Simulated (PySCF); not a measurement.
# C6H6BN: what the fields show

```xyz
14

B    -1.6729   -0.4250    1.0054
N    -0.5155   -0.5423    0.2112
C    -0.0439   -1.6965   -0.3808
C     1.0938   -1.4326   -1.0736
C     1.3665   -0.0486   -0.9210
C     0.3743    0.4735   -0.1355
C     0.2177    1.8011    0.2903
C     0.1201    2.9491    0.6322
H    -1.9586    0.6198    1.4425
H    -2.3110   -1.3854    1.1994
H    -0.5721   -2.6212   -0.2551
H     1.6825   -2.1328   -1.6335
H     2.1923    0.4921   -1.3405
H     0.0263    3.9482    0.9369
```

Geometry: GFN2-xTB.

Theory: wB97X-D/def2-SVPD, SCF density, gas phase in PySCF.

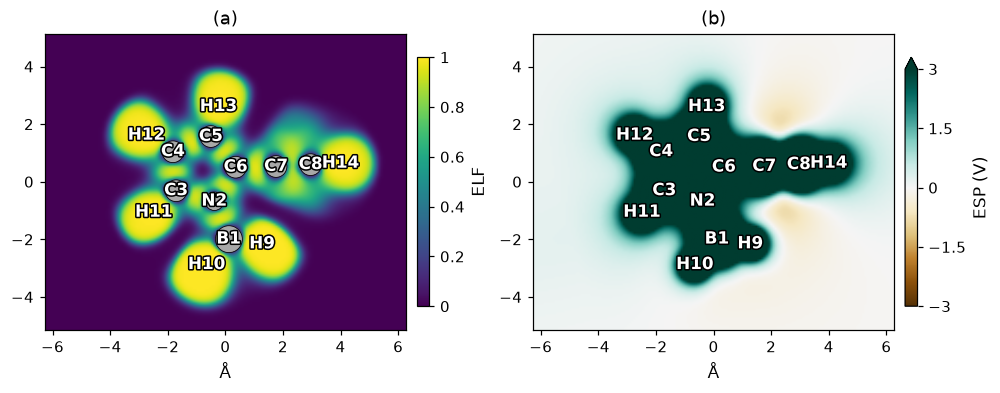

Figure 1. (a) electron localisation function; (b) molecular electrostatic potential on the molecular plane. Grey discs cover the atomic cores in the ELF map.

Q: Describe what can be read from this map.

A: Atoms in the plane: B, N, C and H.
C–C (1.20 Å): the ELF peaks at about 0.80 between the atoms (a short, multiple covalent bond).
C–N (1.38 Å): the ELF peaks at about 0.95 between the atoms; a covalent bond.
B–N (1.41 Å): the ELF peaks at about 0.95 between the atoms (a short, strongly polar bond).
C–H (1.05 Å): the ELF climbs to about 1 towards the hydrogen, as it does in any bond to H: a covalent bond by its length.
C–C (1.36 Å): the ELF peaks at about 0.95 between the atoms (a covalent bond).
In this plane, outside the dense part of the molecule, the potential is most negative (−0.8 V) near C8.

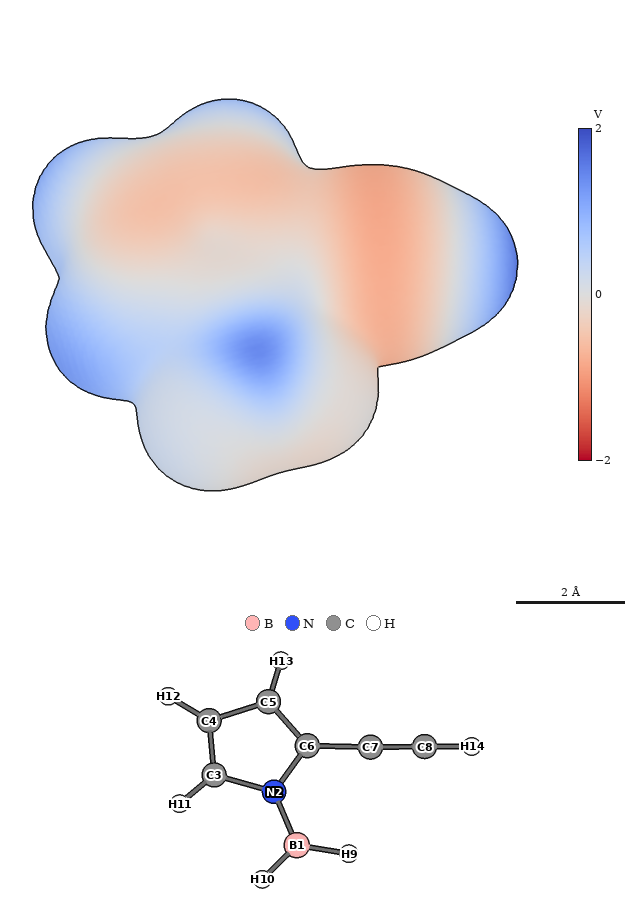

Figure 2. The molecular electrostatic potential painted on the density surface at 0.002 e/bohr³, seen at a tilt; red is negative and blue positive. The bare structure is drawn below in the same view.

Q: Where is the surface potential most negative and most positive?

A: The most negative region (about −0.8 V, or −18 kcal/mol for a unit charge) lies over C7 and C8, the most positive (about +1.5 V, or +35 kcal/mol for a unit charge) over H14.

Q: What dipole moment does the calculation give?

A: Its dipole moment is 0.67 D.

Run time: the TDDFT wB97X-D/def2-SVPD run behind this (14 atoms in its input) took 43 s on one thread of Arm Neoverse V2, with a peak memory of 0.88 GiB. The host was shared with other jobs, which can slow a run.
